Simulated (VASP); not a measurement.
## Zr2Ta3: core-level shifts

Aim: how the core levels of Zr2Ta3 differ from atom to atom, with and without the screening of the hole.

Method: PBEsol; plane waves and PAW (Zr_sv, Ta_pv), in the first sound run; inputs show where later runs differ, in VASP 6.6.1.

## 1. Starting point

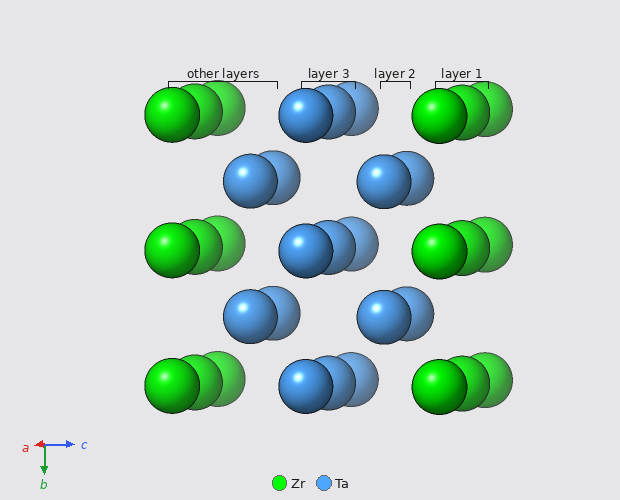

Start, viewed from the side, with the c axis across the page; zirconium green, tantalum blue. Some periodic images of atoms are drawn too.

The cell holds 20 atoms: 8 Zr and 12 Ta. Cell: a = 6.620 Å, b = 6.620 Å, c = 20.620 Å, α = 90.0°, β = 90.0°, γ = 90.0°. It derives from Ta. Overlayer: added Zr, how one layer, both faces. Regions: layer 1, 4 atoms (4 Zr); layer 2, 4 atoms (4 Ta); layer 3, 4 atoms (4 Ta); other layers, 8 atoms (4 Ta and 4 Zr). Vacuum lies along c.

## 2. Relaxation

The free atoms are relaxed first inside the given cell, which is kept (ISIF = 0), since local probes depend on the positions.

Contents of INCAR:

```
SYSTEM = Zr2Ta3
PREC = Normal
ENCUT = 330
EDIFF = 1E-05
NELM = 100
ISMEAR = 0
SIGMA = 0.1
LREAL = Auto
ALGO = Fast
GGA = PS
NBANDS = 141
LASPH = .TRUE.
LWAVE = .FALSE.
LCHARG = .FALSE.
NCORE = 8
IBRION = 2
NSW = 50
ISIF = 0
EDIFFG = -0.05
```

Contents of POSCAR:

```
Zr2Ta3
1.0
    6.6200000000      0.0000000000      0.0000000000
    0.0000000000      6.6200000000      0.0000000000
    0.0000000000      0.0000000000     20.6200000000
Zr Ta
8 12
Selective dynamics
Direct
    0.0000000000      0.0000000000      0.6605237630  T T T
    0.5000000000      0.0000000000      0.6605237630  T T T
    0.0000000000      0.5000000000      0.6605237630  T T T
    0.5000000000      0.5000000000      0.6605237630  T T T
    0.0000000000      0.0000000000      0.3394762370  T T T
    0.5000000000      0.0000000000      0.3394762370  T T T
    0.0000000000      0.5000000000      0.3394762370  T T T
    0.5000000000      0.5000000000      0.3394762370  T T T
    0.2500000000      0.2500000000      0.5802618820  T T T
    0.7500000000      0.2500000000      0.5802618820  T T T
    0.2500000000      0.7500000000      0.5802618820  T T T
    0.7500000000      0.7500000000      0.5802618820  T T T
    0.0000000000      0.0000000000      0.5000000000  F F F
    0.5000000000      0.0000000000      0.5000000000  F F F
    0.0000000000      0.5000000000      0.5000000000  F F F
    0.5000000000      0.5000000000      0.5000000000  F F F
    0.2500000000      0.2500000000      0.4197381180  T T T
    0.7500000000      0.2500000000      0.4197381180  T T T
    0.2500000000      0.7500000000      0.4197381180  T T T
    0.7500000000      0.7500000000      0.4197381180  T T T
```

Contents of KPOINTS:

```
Automatic mesh
0
Gamma
3 3 1
0 0 0
```

Potentials, in the order of the species: Zr_sv and Ta_pv (PBE family, release 64).

The run is started by

```bash
$ mpirun -np 8 vasp_std
```

Output:

```text
[banner, memory and clock lines left out]
running    8 mpi-ranks, on    1 nodes
 distrk:  each k-point on    8 cores,    1 groups
 distr:  one band on    8 cores,    1 groups

 POSCAR found type information on POSCAR ZrTa
 POSCAR found :  2 types and      20 ions
|                                                                             |
|           W    W    AA    RRRRR   N    N  II  N    N   GGGG   !!!           |
|           W    W   A  A   R    R  NN   N  II  NN   N  G    G  !!!           |
|           W    W  A    A  R    R  N N  N  II  N N  N  G       !!!           |
|           W WW W  AAAAAA  RRRRR   N  N N  II  N  N N  G  GGG   !            |
|           WW  WW  A    A  R   R   N   NN  II  N   NN  G    G                |
|           W    W  A    A  R    R  N    N  II  N    N   GGGG   !!!           |
|                                                                             |
|     For optimal performance we recommend to set                             |
|       NCORE = 2 up to number-of-cores-per-socket                            |
|     NCORE specifies how many cores store one orbital (NPAR=cpu/NCORE).      |
|     This setting can greatly improve the performance of VASP for DFT.       |
|     The default, NCORE=1 might be grossly inefficient on modern             |
|     multi-core architectures or massively parallel machines. Do your        |
|     Unfortunately you need to use the default for GW and RPA                |
|     calculations (for HF NCORE is supported but not extensively tested      |
|     yet).                                                                   |
|                                                                             |

|                                                                             |
|               ----> ADVICE to this user running VASP <----                  |
|                                                                             |
|     You enforced a specific xc type in the INCAR file but a different       |
|     [... a line on the potential file left out ...]
|     I HOPE YOU KNOW WHAT YOU ARE DOING!                                     |
|                                                                             |

 LDA part: xc-table for (Slater+PW92), standard interpolation
 POSCAR, INCAR and KPOINTS ok, starting setup
 FFT: planning ... GRIDC
 FFT: planning ... GRID_SOFT
 FFT: planning ... GRID
 WAVECAR not read
 entering main loop
       N       E                     dE             d eps       ncg     rms          rms(c)
DAV:   1     0.174751745227E+04    0.17475E+04   -0.10497E+05  1070   0.106E+03
DAV:   2    -0.901040381740E+02   -0.18376E+04   -0.17880E+04   957   0.364E+02
DAV:   3    -0.220543160397E+03   -0.13044E+03   -0.12627E+03  1212   0.740E+01
DAV:   4    -0.236766443991E+03   -0.16223E+02   -0.16079E+02  1556   0.203E+01
DAV:   5    -0.238894291303E+03   -0.21278E+01   -0.21267E+01  1196   0.515E+00    0.587E+01
RMM:   6    -0.227027759725E+03    0.11867E+02   -0.13679E+02  1052   0.152E+01    0.269E+01
RMM:   7    -0.229276870412E+03   -0.22491E+01   -0.71638E+01   990   0.138E+01    0.174E+01
RMM:   8    -0.214091894345E+03    0.15185E+02   -0.13951E+01   938   0.670E+00    0.451E+00
RMM:   9    -0.214358471729E+03   -0.26658E+00   -0.88545E+00  1153   0.342E+00    0.207E+00
RMM:  10    -0.214319582644E+03    0.38889E-01   -0.12200E+00  1151   0.171E+00    0.120E+00
RMM:  11    -0.214366994776E+03   -0.47412E-01   -0.54215E-01  1193   0.879E-01    0.681E-01
RMM:  12    -0.214389999094E+03   -0.23004E-01   -0.21802E-01  1177   0.626E-01    0.437E-01
RMM:  13    -0.214395678937E+03   -0.56798E-02   -0.72238E-02  1280   0.378E-01    0.185E-01
RMM:  14    -0.214401432918E+03   -0.57540E-02   -0.33524E-02  1222   0.260E-01    0.124E-01
RMM:  15    -0.214403789801E+03   -0.23569E-02   -0.16678E-02  1379   0.174E-01    0.941E-02
RMM:  16    -0.214404733911E+03   -0.94411E-03   -0.73087E-03  1330   0.134E-01    0.486E-02
RMM:  17    -0.214404651544E+03    0.82367E-04   -0.41367E-03  1349   0.106E-01    0.433E-02
RMM:  18    -0.214405472860E+03   -0.82132E-03   -0.25172E-03  1311   0.771E-02    0.215E-02
WARNING in EDDRMM: call to ZHEGV failed, returncode =   6  3     92
RMM:  19    -0.214406024033E+03   -0.55117E-03   -0.15061E-03  1306   0.649E-02    0.175E-02
RMM:  20    -0.214406418807E+03   -0.39477E-03   -0.84029E-04  1269   0.522E-02    0.125E-02
RMM:  21    -0.214406628712E+03   -0.20990E-03   -0.51964E-04  1141   0.423E-02    0.148E-02
RMM:  22    -0.214406742538E+03   -0.11383E-03   -0.31652E-04  1061   0.364E-02    0.806E-03
RMM:  23    -0.214406774689E+03   -0.32151E-04   -0.20365E-04  1000   0.314E-02    0.790E-03
RMM:  24    -0.214406786389E+03   -0.11700E-04   -0.14322E-04   979   0.283E-02    0.107E-02
RMM:  25    -0.214406809551E+03   -0.23162E-04   -0.10761E-04   961   0.261E-02    0.726E-03
RMM:  26    -0.214406819149E+03   -0.95987E-05   -0.74617E-05   934   0.237E-02
   1 F= -.21440682E+03 E0= -.21431877E+03  d E =-.214407E+03
 curvature:   0.00 expect dE= 0.000E+00 dE for cont linesearch  0.000E+00
 trial: gam= 0.00000 g(F)=  0.111E+00 g(S)=  0.000E+00 ort = 0.000E+00 (trialstep = 0.100E+01)
 search vector abs. value=  0.111E+00
 bond charge predicted
       N       E                     dE             d eps       ncg     rms          rms(c)
DAV:   1    -0.214349970300E+03    0.56839E-01   -0.24041E+01   956   0.165E+01    0.139E+00
RMM:   2    -0.214502998584E+03   -0.15303E+00   -0.15066E+00   934   0.388E+00    0.860E-01
RMM:   3    -0.214481384382E+03    0.21614E-01   -0.22597E-01  1022   0.136E+00    0.731E-01
RMM:   4    -0.214480518601E+03    0.86578E-03   -0.52099E-02  1143   0.590E-01    0.325E-01
RMM:   5    -0.214481422451E+03   -0.90385E-03   -0.14317E-02  1216   0.287E-01    0.881E-02
RMM:   6    -0.214481564802E+03   -0.14235E-03   -0.41027E-03  1296   0.148E-01    0.592E-02
RMM:   7    -0.214481716529E+03   -0.15173E-03   -0.14503E-03  1300   0.870E-02    0.223E-02
WARNING in EDDRMM: call to ZHEGV failed, returncode =   6  3     87
RMM:   8    -0.214481777096E+03   -0.60567E-04   -0.52978E-04  1206   0.570E-02    0.165E-02
RMM:   9    -0.214481817029E+03   -0.39933E-04   -0.26284E-04  1072   0.456E-02    0.754E-03
RMM:  10    -0.214481841366E+03   -0.24337E-04   -0.17123E-04   940   0.377E-02    0.360E-03
WARNING in EDDRMM: call to ZHEGV failed, returncode =   8  4     75
RMM:  11    -0.214481864922E+03   -0.23555E-04   -0.12538E-04   842   0.335E-02    0.250E-03
RMM:  12    -0.214481887515E+03   -0.22593E-04   -0.10307E-04   789   0.305E-02    0.149E-03
RMM:  13    -0.214481906767E+03   -0.19252E-04   -0.87970E-05   728   0.281E-02    0.883E-04
RMM:  14    -0.214481922534E+03   -0.15767E-04   -0.74519E-05   675   0.261E-02    0.906E-04
RMM:  15    -0.214481937363E+03   -0.14829E-04   -0.65650E-05   624   0.245E-02    0.460E-04
RMM:  16    -0.214481947635E+03   -0.10272E-04   -0.58489E-05   568   0.231E-02    0.353E-04
RMM:  17    -0.214481954621E+03   -0.69860E-05   -0.50505E-05   539   0.218E-02
   2 F= -.21448195E+03 E0= -.21438304E+03  d E =-.751355E-01
[...]
WARNING in EDDRMM: call to ZHEGV failed, returncode =   8  4     73
[...]
WARNING in EDDRMM: call to ZHEGV failed, returncode =   8  4     86
[...]
WARNING in EDDRMM: call to ZHEGV failed, returncode =   8  4    116
[... from here on, the cycles between the ionic steps are left out ...]
   3 F= -.21449458E+03 E0= -.21439319E+03  d E =-.877655E-01
   4 F= -.21449503E+03 E0= -.21439373E+03  d E =-.882094E-01
[...]
WARNING in EDDRMM: call to ZHEGV failed, returncode =   8  4    108
   5 F= -.21449506E+03 E0= -.21439377E+03  d E =-.882372E-01
 curvature:  -1.11 expect dE=-0.200E-02 dE for cont linesearch -0.947E-05
 ZBRENT: accuracy reached
 trial: gam= 0.00746 g(F)=  0.180E-02 g(S)=  0.000E+00 ort = 0.972E-03 (trialstep = 0.113E+01)
 search vector abs. value=  0.182E-02
 bond charge predicted
       N       E                     dE             d eps       ncg     rms          rms(c)
DAV:   1    -0.214495375704E+03   -0.31907E-03   -0.50925E-01   895   0.241E+00    0.157E-01
RMM:   2    -0.214497484841E+03   -0.21091E-02   -0.17050E-02   894   0.460E-01    0.123E-01
RMM:   3    -0.214496950570E+03    0.53427E-03   -0.31911E-03  1010   0.159E-01    0.770E-02
RMM:   4    -0.214496890041E+03    0.60529E-04   -0.42627E-04  1040   0.650E-02    0.371E-02
RMM:   5    -0.214496903162E+03   -0.13121E-04   -0.13327E-04  1056   0.327E-02    0.998E-03
RMM:   6    -0.214496905708E+03   -0.25463E-05   -0.35502E-05   681   0.150E-02
   6 F= -.21449691E+03 E0= -.21439605E+03  d E =-.184940E-02
 ZBRENT: can't locate minimum, use default step
 trial-energy change:   -0.001849  1 .order   -0.001865   -0.002034   -0.001696
 step:   4.5038(harm=  6.7770)  dis= 0.01202  next Energy=  -214.501177 (dE=-0.612E-02)
 reached required accuracy - stopping structural energy minimisation
```

The job ended after 45 s (8 MPI ranks of AMD EPYC 9R45, shared host; peak memory 1 GiB).

The logs omit lines about the potential files and the build; timing stands in the text.

(Part 1 of 5 ends here.)

[Lines on the potential files, build, host, timing and source positions are cut from VASP's logs without a mark.]

[Logs are printed without paths, hosts, clocks, repeated set-up lines and the standing remarks that a program may print on its own settings, such as how far it seeks lower states.]

[Hosts, paths, dates, database ids (printed as entryN), source tags and the programs' standing remarks are cut or masked in the printed files.]
